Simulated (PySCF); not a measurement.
**Excited-state calculation of CH7AlO**

The run: excited-state calculation of CH7AlO, SMILES C[OH+][AlH3-]. Method and program: CIS/def2-TZVP, RHF (PySCF 2.14.0).

The geometry comes from this level: PBE0-D4/def2-TZVP.

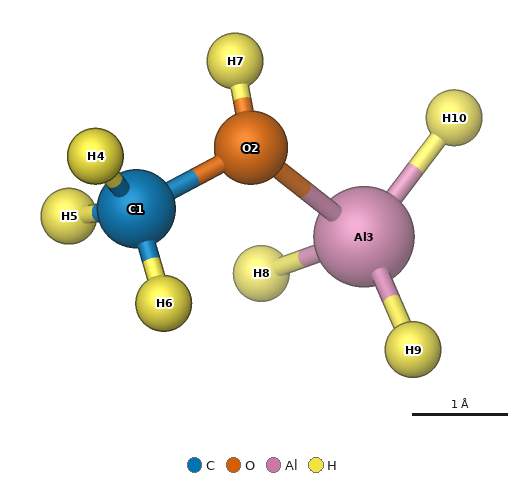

**Figure 1.** The structure (ball-and-stick view, seen at a tilt; atoms are numbered from 1 in the order of the input). Sticks mark near contacts. Bond lengths as drawn: Al–H 1.60 Å, Al–O 1.99 Å, C–H 1.09 Å, C–O 1.43 Å and H–O 0.96 Å.

**Input (job.py)**
```python
from pyscf import gto, tdscf

mol = gto.Mole()
mol.atom = '''
C     -1.982323     1.171630    -1.263660
O      0.640617     0.504179    -1.132513
Al     1.942449    -1.210937     1.948119
H     -2.303198     2.398251    -2.887124
H     -3.156976    -0.519675    -1.369107
H     -2.399196     2.194350     0.470920
H      1.179945    -0.322009    -2.660545
H     -0.094864    -3.446105     2.167516
H      1.679778     1.055601     3.924016
H      4.650994    -1.922040     0.807858
'''
mol.verbose = 3
mol.basis = 'def2-tzvp'
mol.charge = 0
mol.spin = 0
mol.max_memory = 40
mol.unit = 'bohr'
mol.build()

calc0 = mol.RHF()
calc0.direct_scf_tol = 1e-13
calc0.max_cycle = 60
calc0.conv_tol = 1e-08
calc0.kernel()

e_final = calc0.e_tot
print(f'total energy: {e_final:.8f} hartree')

td = tdscf.TDA(calc0)
td.nstates = 3
td.kernel()
td.analyze()
roots = td.e * 27.211386
osc = td.oscillator_strength()
print('state   eV      nm      f')
for i, (w, f) in enumerate(zip(roots, osc), 1):
    print('%3d %9.4f %8.1f %9.5f' % (i, w, 1239.842 / w, f))
```

Hardware: 1 thread of Arm Neoverse V1, 24 GiB of memory available, shared host.

Launched with:
```bash
OMP_NUM_THREADS=1 python job.py
```

**What the program printed**
```
converged SCF energy = -358.766879753658
total energy: -358.76687975 hartree
Excitation energies (eV)
[7.5682309  7.72125913 8.79174959]

** Singlet excitation energies and oscillator strengths **
state   eV      nm      f
  1    7.5682    163.8   0.00828
  2    7.7213    160.6   0.01963
  3    8.7917    141.0   0.00294
```

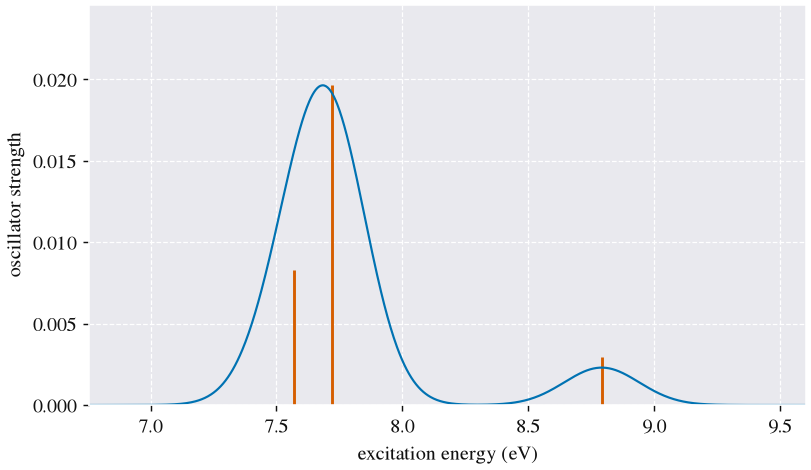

**Figure 2.** Computed excitations as sticks (degenerate states added up, dark ones marked on the axis), with a Gaussian envelope of 0.35 eV full width at half maximum, scaled to the tallest. Of the 3 states the lowest lies at 7.57 eV (f = 0.008); the strongest line is at 7.72 eV, or 161 nm (f = 0.020).

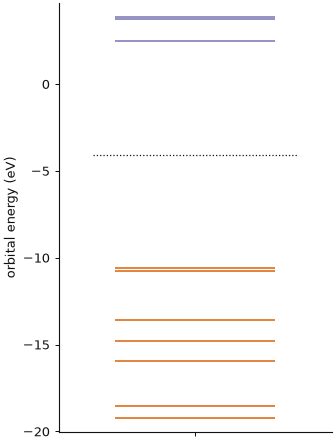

**Figure 3.** Orbital energies near the frontier (SCF reference); the dotted line parts filled from empty levels, and levels within 0.02 eV of each other stand side by side. Highest filled −10.58 eV, lowest empty 2.48 eV, 13.06 eV apart.

**Key numbers**

```tsv
quantity	value
outcome	converged
total energy	−358.766880 hartree
basis functions	141
HOMO of the SCF reference	−10.58 eV
LUMO of the SCF reference	2.48 eV
lowest excitation	7.57 eV
wall time	2.1 min
peak memory	0.16 GiB
```
